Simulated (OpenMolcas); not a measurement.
# A workflow on LiNH2 (SMILES [Li][NH2])

We compute a single-point energy (UHF/STO-3G), then a single-point energy (CASSCF(4,4)/STO-3G), then the energy (CASPT2(4,4)/STO-3G), then the energy (SC-NEVPT2(4,4)/STO-3G), then a single-point energy (MRCI(4,4)/STO-3G) of LiNH2. 

The results are computed with OpenMolcas 26.06.

### 1 The molecule

LiNH2: 4 atoms, total charge 0, spin state singlet. SMILES: `[Li][NH2]`. The N2–H4 distance was set to 2.030 Å, away from the relaxed value. At this shape a bond of the SMILES string is far longer than usual.

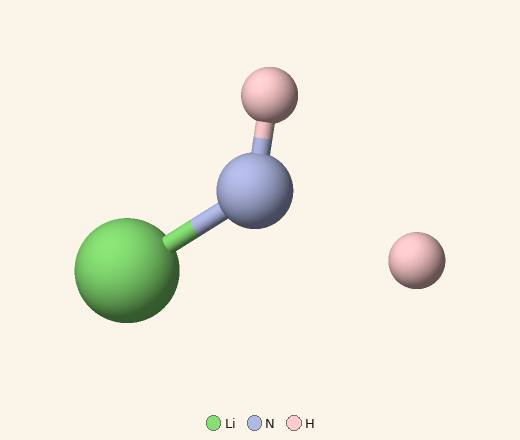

The structure, seen from a chosen angle (lithium green, nitrogen light blue, hydrogen pink).

### 2 A single-point energy at UHF/STO-3G (run 1)

The input, step1.inp:

```
* H2LiN Hartree-Fock

&GATEWAY
  BASLIB = $CurrDir
  COORD
  4
  angstrom
  Li      -2.221396       0.371765      -0.686385
  N       -0.552346       0.567345      -0.527485
  H        0.043224       1.272815      -0.950115
  H        0.760800      -0.544360       0.549100
  BASIS = STO-3G
  GROUP = NoSym

&SEWARD

&SCF
  UHF
  SCRAMBLE = 0.25
  PRORBITALS = 1 1
```

The basis set STO-3G is read from a file made from the Basis Set Exchange's data (not shown).

Launch:

```sh
$ export MOLCAS_MEM=1860
$ pymolcas step1.inp > step1.log
```

The log of the run:

```text
--- Start Module: gateway ---
[...]
--- Stop Module: gateway /rc=_RC_ALL_IS_WELL_ ---
--- Start Module: seward ---
[...]
      Basis functions           12
--- Stop Module: seward /rc=_RC_ALL_IS_WELL_ ---
--- Start Module: scf ---
[...]
       Convergence after  46 Iterations
[...]
::    Total SCF energy                                -62.0543242370
[...]
      Total spin, S                                     0.6768305734
[...]
      Total electronic charge=   12.000000
      Total            charge=   -0.000000
[...]
      Dipole Moment (debye):
      Origin of the operator (angstrom)=   -0.9772    0.4900   -0.5473
                   X= -1.8743E+00               Y=  6.0664E-01               Z= -7.9355E-01           Total=  2.1239E+00
      Quadrupole Moment (debye*angstrom):
[...]
--- Stop Module: scf /rc=_RC_ALL_IS_WELL_ ---
[...]
```

Run time: 2.8 s. Hardware: 1 thread of Arm Neoverse V1, shared host; peak memory 0.37 GiB.

### 3 A single-point energy at CASSCF(4,4)/STO-3G (run 2)

The input, step2.input:

```
* H2LiN CASSCF
>>> EXPORT MOLCAS_PRINT=2

&GATEWAY
  BasLib = $CurrDir
  Coord
  4
  angstrom
  Li      -2.221396       0.371765      -0.686385
  N       -0.552346       0.567345      -0.527485
  H        0.043224       1.272815      -0.950115
  H        0.760800      -0.544360       0.549100
  Basis = STO-3G
  Group = NoSym

&SEWARD

&RASSCF
  FileOrb = $CurrDir/step1.UnaOrb
  Spin = 1
  Nactel = 4 0 0
  Inactive = 4
  Ras2 = 4
  OrbListing = Nothing
  OrbAppear = Compact
```

The basis set STO-3G is read from a file made from the Basis Set Exchange's data (not shown).

Launch:

```sh
$ export MOLCAS_MEM=1860
$ pymolcas step2.input > step2.log
```

The log of the run:

```text
--- Start Module: gateway ---
[...]
--- Stop Module: gateway /rc=_RC_ALL_IS_WELL_ ---
--- Start Module: seward ---
[...]
      Basis functions           12
--- Stop Module: seward /rc=_RC_ALL_IS_WELL_ ---
--- Start Module: rasscf ---
[...]
      Number of active orbitals                  4
[...]
      Spin quantum number                      0.0
[...]
      Active orbitals                            4
[...]
      Number of CSFs                            20
[...]
      Number of root(s) required                 1
[...]
      Convergence after 12 iterations
[...]
      printout of CI-coefficients larger than  0.05 for root  1
      energy=     -62.091288
      conf/sym  1111     Coeff  Weight
             1  2200  -0.86222 0.74342
             6  2020   0.44879 0.20141
            10  udud   0.12314 0.01516
            14  0202   0.17066 0.02913
            20  0022  -0.10010 0.01002
      Natural orbitals and occupation numbers for root  1
      sym 1:   1.904933   1.561339   0.439219   0.094509
      ************************************************************************************************************************
      *                                                    Final results                                                     *
[...]
::    RASSCF root number  1 Total energy:    -62.09128764
[...]
      Total electronic charge=   12.000000
      Total            charge=   -0.000000
[...]
      Dipole Moment (debye):
      Origin of the operator (angstrom)=   -0.9772    0.4900   -0.5473
                   X= -1.4084E+00               Y=  6.1208E-01               Z= -7.1091E-01           Total=  1.6922E+00
      Quadrupole Moment (debye*angstrom):
[...]
--- Stop Module: rasscf /rc=_RC_ALL_IS_WELL_ ---
[...]
```

Run time: 2.1 s. Hardware: 1 thread of Arm Neoverse V1, shared host; peak memory 0.37 GiB.

### 4 The energy at CASPT2(4,4)/STO-3G (run 3)

The input, step3.inp:

```
* H2LiN CASPT2

&GATEWAY
  BasLib = $CurrDir
  Coord
  4
  angstrom
  Li      -2.221396       0.371765      -0.686385
  N       -0.552346       0.567345      -0.527485
  H        0.043224       1.272815      -0.950115
  H        0.760800      -0.544360       0.549100
  Basis = STO-3G
  Group = NoSym

&SEWARD

&RASSCF
  FileOrb = $CurrDir/step2.RasOrb
  Spin = 1
  Nactel = 4 0 0
  Inactive = 4
  Ras2 = 4
  OrbListing = Nothing
  OrbAppear = Compact

&CASPT2
  Imaginary = 0.1
  Frozen = 1
```

The basis set STO-3G is read from a file made from the Basis Set Exchange's data (not shown).

Launch:

```sh
$ export MOLCAS_MEM=1860
$ pymolcas step3.inp > step3.log
```

The log of the run:

```text
--- Start Module: gateway ---
[...]
--- Stop Module: gateway /rc=_RC_ALL_IS_WELL_ ---
[...]
      Basis functions           12
[...]
--- Start Module: rasscf ---
[...]
      Number of active orbitals                  4
[...]
      Spin quantum number                      0.0
[...]
      Active orbitals                            4
[...]
      Number of CSFs                            20
[...]
      Number of root(s) required                 1
[...]
      Convergence after  4 iterations
[...]
      printout of CI-coefficients larger than  0.05 for root  1
      energy=     -62.091288
      conf/sym  1111     Coeff  Weight
             1  2200  -0.86222 0.74342
             6  2020   0.44879 0.20142
            10  udud   0.12313 0.01516
            14  0202   0.17065 0.02912
            20  0022  -0.10010 0.01002
      Natural orbitals and occupation numbers for root  1
      sym 1:   1.904947   1.561328   0.439230   0.094495
      ************************************************************************************************************************
      *                                                    Final results                                                     *
[...]
::    RASSCF root number  1 Total energy:    -62.09128764
[...]
      Total electronic charge=   12.000000
      Total            charge=   -0.000000
[...]
      Dipole Moment (debye):
      Origin of the operator (angstrom)=   -0.9772    0.4900   -0.5473
                   X= -1.4087E+00               Y=  6.1201E-01               Z= -7.1090E-01           Total=  1.6924E+00
      Quadrupole Moment (debye*angstrom):
[...]
--- Stop Module: rasscf /rc=_RC_ALL_IS_WELL_ ---
--- Start Module: caspt2 ---
[...]
 ###    WARNING: User changed nr of frozen orbitals.                         ###
 ###############################################################################
[...]
      E2 (Variational):          -0.0416765677
      Total energy:             -62.1329642083
[...]
      Reference weight:           0.97703
[...]
::    CASPT2 Root  1     Total energy:    -62.13296421
[...]
--- Stop Module: caspt2 /rc=_RC_ALL_IS_WELL_ ---
[...]
```

It took 2.1 s on 1 thread of Arm Neoverse V1, shared host; peak memory 0.37 GiB.

### 5 A single-point energy at SC-NEVPT2(4,4)/STO-3G (run 4)

The input, step4.inp:

```
&gateway
 baslib
 $CurrDir
 coord
 4
 angstrom
 Li      -2.221396       0.371765      -0.686385
 N       -0.552346       0.567345      -0.527485
 H        0.043224       1.272815      -0.950115
 H        0.760800      -0.544360       0.549100
 basis
 STO-3G
 group
 NoSym

&seward

&rasscf
 fileorb
 $CurrDir/step2.RasOrb
 spin
 1
 nactel
 4 0 0
 inactive
 4
 ras2
 4
 orblisting
 Nothing
 orbappear
 Compact

&caspt2
 sc-nevpt2
 frozen
 1
```

The basis set STO-3G is read from a file made from the Basis Set Exchange's data (not shown).

Launch:

```sh
$ export MOLCAS_MEM=1860
$ pymolcas step4.inp > step4.log
```

The log of the run:

```text
--- Start Module: gateway ---
[...]
--- Stop Module: gateway /rc=_RC_ALL_IS_WELL_ ---
[...]
      Basis functions           12
[...]
--- Start Module: rasscf ---
[...]
      Number of active orbitals                  4
[...]
      Spin quantum number                      0.0
[...]
      Active orbitals                            4
[...]
      Number of CSFs                            20
[...]
      Number of root(s) required                 1
[...]
      Convergence after  4 iterations
[...]
      printout of CI-coefficients larger than  0.05 for root  1
      energy=     -62.091288
      conf/sym  1111     Coeff  Weight
             1  2200  -0.86222 0.74342
             6  2020   0.44879 0.20142
            10  udud   0.12313 0.01516
            14  0202   0.17065 0.02912
            20  0022  -0.10010 0.01002
      Natural orbitals and occupation numbers for root  1
      sym 1:   1.904947   1.561328   0.439230   0.094495
      ************************************************************************************************************************
      *                                                    Final results                                                     *
[...]
::    RASSCF root number  1 Total energy:    -62.09128764
[...]
      Total electronic charge=   12.000000
      Total            charge=   -0.000000
[...]
      Dipole Moment (debye):
      Origin of the operator (angstrom)=   -0.9772    0.4900   -0.5473
                   X= -1.4087E+00               Y=  6.1201E-01               Z= -7.1090E-01           Total=  1.6924E+00
      Quadrupole Moment (debye*angstrom):
[...]
--- Stop Module: rasscf /rc=_RC_ALL_IS_WELL_ ---
--- Start Module: caspt2 ---
[...]
 ###    WARNING: User changed nr of frozen orbitals.                         ###
 ###############################################################################
[...]
      E2 (Variational):          -0.0429006893
[...]
      E2 (Variational):          -0.0423051127
      Total energy:             -62.1335927533
[...]
      Reference weight:           0.97624
[...]
::    SC-NEVPT2 Root  1     Total energy:    -62.13359275
[...]
--- Stop Module: caspt2 /rc=_RC_ALL_IS_WELL_ ---
[...]
```

Run time: 2.1 s. Hardware: 1 thread of Arm Neoverse V1, shared host; peak memory 0.37 GiB.

### 6 The energy at MRCI(4,4)/STO-3G (run 5)

The input, step5.input:

```
&GATEWAY
BasLib=$CurrDir
Coord
4
angstrom
Li      -2.221396       0.371765      -0.686385
N       -0.552346       0.567345      -0.527485
H        0.043224       1.272815      -0.950115
H        0.760800      -0.544360       0.549100
Basis=STO-3G
Group=NoSym
&SEWARD
&RASSCF
FileOrb=$CurrDir/step2.RasOrb
Spin=1
Nactel=4 0 0
Inactive=4
Ras2=4
OrbListing=Nothing
OrbAppear=Compact
&MOTRA
LumOrb
Frozen=1
&GUGA
Electrons=10
Spin=1
Inactive=3
Active=4
CIAll=1
&MRCI
SDCI
```

The basis set STO-3G is read from a file made from the Basis Set Exchange's data (not shown).

Launch:

```sh
$ export MOLCAS_MEM=1860
$ pymolcas step5.input > step5.log
```

The log of the run:

```text
--- Start Module: gateway ---
[...]
--- Stop Module: gateway /rc=_RC_ALL_IS_WELL_ ---
[...]
      Basis functions           12
[...]
      Number of active orbitals                  4
[...]
      Spin quantum number                      0.0
[...]
      Active orbitals                            4
[...]
      Number of CSFs                            20
[...]
      Number of root(s) required                 1
[...]
      Convergence after  4 iterations
[...]
      printout of CI-coefficients larger than  0.05 for root  1
      energy=     -62.091288
      conf/sym  1111     Coeff  Weight
             1  2200  -0.86222 0.74342
             6  2020   0.44879 0.20142
            10  udud   0.12313 0.01516
            14  0202   0.17065 0.02912
            20  0022  -0.10010 0.01002
      Natural orbitals and occupation numbers for root  1
      sym 1:   1.904947   1.561328   0.439230   0.094495
      ************************************************************************************************************************
      *                                                    Final results                                                     *
[...]
::    RASSCF root number  1 Total energy:    -62.09128764
[...]
      Dipole Moment (debye):
      Origin of the operator (angstrom)=   -0.9772    0.4900   -0.5473
                   X= -1.4087E+00               Y=  6.1201E-01               Z= -7.1090E-01           Total=  1.6924E+00
      Quadrupole Moment (debye*angstrom):
[...]
      *** WARNING: Default frozen orbitals is overwritten by user input.
      *** Default values:   2
[...]
--- Start Module: guga ---
[...]
--- Stop Module: guga /rc=_RC_ALL_IS_WELL_ ---
--- Start Module: mrci ---
[...]
       (But an ACPF correction will be computed)
       USE THE DEFAULT ACPF G-VALUE GFAC=  0.20000000000000001
[...]
                      CI ENERGY:   -62.14592461
[...]
                ACPF CORRECTION:    -0.00217194
[...]
      Total electronic charge=   12.000000
      Total            charge=    0.000000
[...]
     ACPF CORRECTION:     -0.00217194
[...]
  CI State   1     Total energy:    -62.14592461     QDav:     -0.00274217     QACPF:     -0.00217194
[...]
--- Stop Module: mrci /rc=_RC_ALL_IS_WELL_ ---
[...]
```

Run time: 2.4 s. Hardware: 1 thread of Arm Neoverse V1, shared host; peak memory 0.37 GiB.

### 7 What came out

| quantity | value |
| --- | --- |
| run 1, UHF/STO-3G: total energy | -62.05432 Eh |
| run 1, UHF/STO-3G: dipole moment | 2.12 D |
| run 1, UHF/STO-3G: HOMO energy | -4.24 eV |
| run 1, UHF/STO-3G: LUMO energy | 2.43 eV |
| run 1, UHF/STO-3G: HOMO–LUMO gap | 6.67 eV |
| run 1, UHF/STO-3G: ⟨S²⟩ | 1.135 |
| run 2, CASSCF(4,4)/STO-3G: total energy | -62.09129 Eh |
| run 2, CASSCF(4,4)/STO-3G: dipole moment (CASSCF density) | 1.69 D |
| run 3, CASPT2(4,4)/STO-3G: total energy | -62.13296 Eh |
| run 3, CASPT2(4,4)/STO-3G: dipole moment (CASSCF density) | 1.69 D |
| run 4, SC-NEVPT2(4,4)/STO-3G: total energy | -62.13359 Eh |
| run 4, SC-NEVPT2(4,4)/STO-3G: dipole moment (CASSCF density) | 1.69 D |
| run 5, MRCI(4,4)/STO-3G: total energy | -62.14592 Eh |
| run 5, MRCI(4,4)/STO-3G: dipole moment (CASSCF density) | 1.69 D |

In words: ⟨S²⟩ (run 1, UHF/STO-3G) is 1.13 where a pure singlet has 0.00: the reference is spin-contaminated. Mulliken charges (run 2, CASSCF(4,4)/STO-3G) run from -0.23 on N2 to +0.14 on H3; they depend strongly on the basis. Mulliken charges (run 5, MRCI(4,4)/STO-3G) of the CASSCF density run from -0.23 on N2 to +0.14 on H3.
